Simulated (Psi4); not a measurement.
**IF (iodine monofluoride): M06-2X/def2-TZVPD (core potential, sweep point 6)**

What is the vertical ionisation energy of IF (iodine monofluoride) at M06-2X/def2-TZVPD (core potential, sweep point 6)? 

The results are computed with Psi4 1.11.

4 further runs of the same task are left out: 4 set aside as unsound or not needed.

## (1) Starting point

IF: 2 atoms, total charge 0, spin state singlet. As SMILES, `FI`. Geometry: the measured bond length.

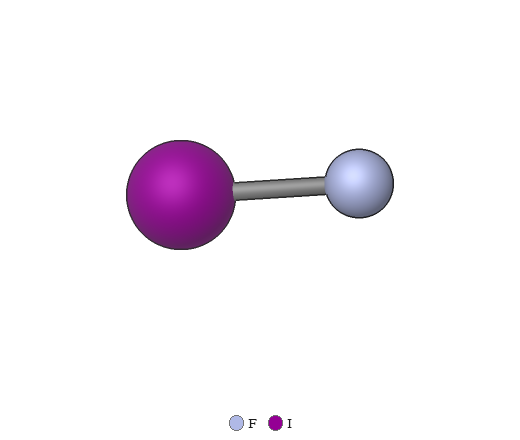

Viewed from a chosen angle; fluorine light blue, iodine purple.

## (2) A single-point energy at M06-2X/def2-TZVPD (core potential, sweep point 6)

File fi.dat:

```
memory 1.6 GB

molecule geom {
  F      0.00000000     0.00000000     0.00000000
  I      0.00000000     0.00000000     3.60892147
  units bohr
  symmetry c1
}

set {
  basis def2-TZVPD
  reference rks
  puream true
  scf_type pk
  dft_radial_points 99
  dft_spherical_points 590
}

result, w = energy("m06-2x", return_wfn=True)
```

Launch:

```
$ psi4 -n 1 fi.dat fi.out
```

fi.out:

```text
[...]
    !!!  WARNING: ECP capability is in beta. Please check occupations closely.  !!!
[...]
  Running in c1 symmetry.
[...]
  Nuclear repulsion =   62.345496257085365
[...]
  Multiplicity = 1
[...]
  Nalpha       = 17
  Nbeta        = 17
[...]
    Number of basis functions: 99
[...]
   @RKS iter   1:  -397.21782418261949   -2.29491e+00   7.89057e-03 ADIIS/DIIS
[...]
   @RKS iter   8:  -397.44312243026565   -2.77865e-08   5.15917e-07 DIIS
[...]
    Orbital Energies [Eh]
    ---------------------
    Doubly Occupied:
       1A    -25.252876     2A     -7.164963     3A     -5.165529
       4A     -5.144351     5A     -5.144351     6A     -2.133882
       7A     -2.125390     8A     -2.125390     9A     -2.107753
      10A     -2.107753    11A     -1.323412    12A     -0.807830
      13A     -0.546307    14A     -0.539827    15A     -0.539827
      16A     -0.344748    17A     -0.344748
[...]
  @RKS Final Energy:  -397.44312243026565
   => Energetics <=
    Nuclear Repulsion Energy =             62.3454962570853652
    One-Electron Energy =                -780.9626521307999383
    Two-Electron Energy =                 336.8822770291196775
    DFT Exchange-Correlation Energy =     -15.7082435856708074
    Empirical Dispersion Energy =           0.0000000000000000
    VV10 Nonlocal Energy =                  0.0000000000000000
    Total Energy =                       -397.4431224302656460
[...]
 Multipole Moments:
 ------------------------------------------------------------------------------------
     Multipole            Electronic (a.u.)      Nuclear  (a.u.)        Total (a.u.)
 ------------------------------------------------------------------------------------
 L = 1.  Multiply by 2.5417464519 to convert [e a0] to [Debye]
 Dipole X            :          0.0000014            0.0000000            0.0000014
 Dipole Y            :          0.0000041            0.0000000            0.0000041
 Dipole Z            :         17.3141354          -16.5027648            0.8113706
 Magnitude           :                                                    0.8113706
[...]
```

Run time: 6 s. Hardware: 1 thread of AMD EPYC 9R45 (Zen 5), shared host; peak memory 0.74 GiB.

## (3) The doublet cation at the same level

File fi.in:

```
memory 1600 mb

molecule {
  1 2
  F      0.00000000     0.00000000     0.00000000
  I      0.00000000     0.00000000     3.60892147
  units au
  symmetry c1
}

set basis def2-TZVPD
set reference uks
set puream true
set scf_type pk
set dft_radial_points 99
set dft_spherical_points 590
set maxiter 150

result = energy("m06-2x")
```

Launch:

```
$ psi4 fi.in fi.out -n 1
```

fi.out:

```text
[...]
    !!!  WARNING: ECP capability is in beta. Please check occupations closely.  !!!
[...]
  Running in c1 symmetry.
[...]
  Nuclear repulsion =   62.345496257085365
[...]
  Multiplicity = 2
[...]
  Nalpha       = 17
  Nbeta        = 16
[...]
    Number of basis functions: 99
[...]
   @UKS iter   1:  -396.94163114513850   -2.01872e+00   6.05349e-03 ADIIS/DIIS
[...]
   @UKS iter  11:  -397.04979648160503   -6.54613e-08   2.26840e-07 DIIS
[...]
   @S^2 Observed:                7.570922805E-01
[...]
    Orbital Energies [Eh]
    ---------------------
    Alpha Occupied:
       1A    -25.538800     2A     -7.509452     3A     -5.503774
       4A     -5.502871     5A     -5.481286     6A     -2.479181
       7A     -2.476889     8A     -2.459227     9A     -2.457966
      10A     -2.452927    11A     -1.598887    12A     -1.141553
      13A     -0.822637    14A     -0.820992    15A     -0.809628
      16A     -0.683344    17A     -0.645387
    Alpha Virtual:
      18A     -0.372930    19A     -0.159495    20A     -0.117705
      21A     -0.111628    22A     -0.108277    23A     -0.107379
      24A     -0.105084    25A     -0.088876    26A     -0.080817
[...]
  @UKS Final Energy:  -397.04979648160503
   => Energetics <=
    Nuclear Repulsion Energy =             62.3454962570853652
    One-Electron Energy =                -770.2123358644566906
    Two-Electron Energy =                 326.3703567764945319
    DFT Exchange-Correlation Energy =     -15.5533136507282777
    Empirical Dispersion Energy =           0.0000000000000000
    VV10 Nonlocal Energy =                  0.0000000000000000
    Total Energy =                       -397.0497964816050285
[...]
 Multipole Moments:
 ------------------------------------------------------------------------------------
     Multipole            Electronic (a.u.)      Nuclear  (a.u.)        Total (a.u.)
 ------------------------------------------------------------------------------------
 L = 1.  Multiply by 2.5417464519 to convert [e a0] to [Debye]
 Dipole X            :         -0.0000015            0.0000000           -0.0000015
 Dipole Y            :          0.0000040            0.0000000            0.0000040
 Dipole Z            :         17.4562746          -16.5027648            0.9535098
 Magnitude           :                                                    0.9535098
[...]
```

Wall time 11 s (1 thread of AMD EPYC 9R45 (Zen 5), shared host); peak memory 0.74 GiB.

## (4) Summary of results

At M06-2X/def2-TZVPD (core potential, sweep point 6):

| quantity | value |
| --- | --- |
| singlet IF: total energy | -397.44312 Eh |
| singlet IF: dipole moment | 2.06 D |
| singlet IF: HOMO energy | -9.38 eV |
| singlet IF: LUMO energy | -2.45 eV |
| singlet IF: HOMO–LUMO gap | 6.93 eV |
| doublet cation: total energy | -397.04980 Eh |
| doublet cation: HOMO energy (highest over α and β) | -17.11 eV |
| doublet cation: LUMO energy (lowest over α and β) | -11.98 eV |
| doublet cation: ⟨S²⟩ | 0.757 |
| vertical ionisation energy (to the doublet cation) | 10.703 eV |

What this shows: Removing an electron at fixed nuclei costs 10.70 eV (247 kcal/mol). −ε(HOMO) before ionisation, 9.38 eV, is 1.32 eV below this ionisation energy.
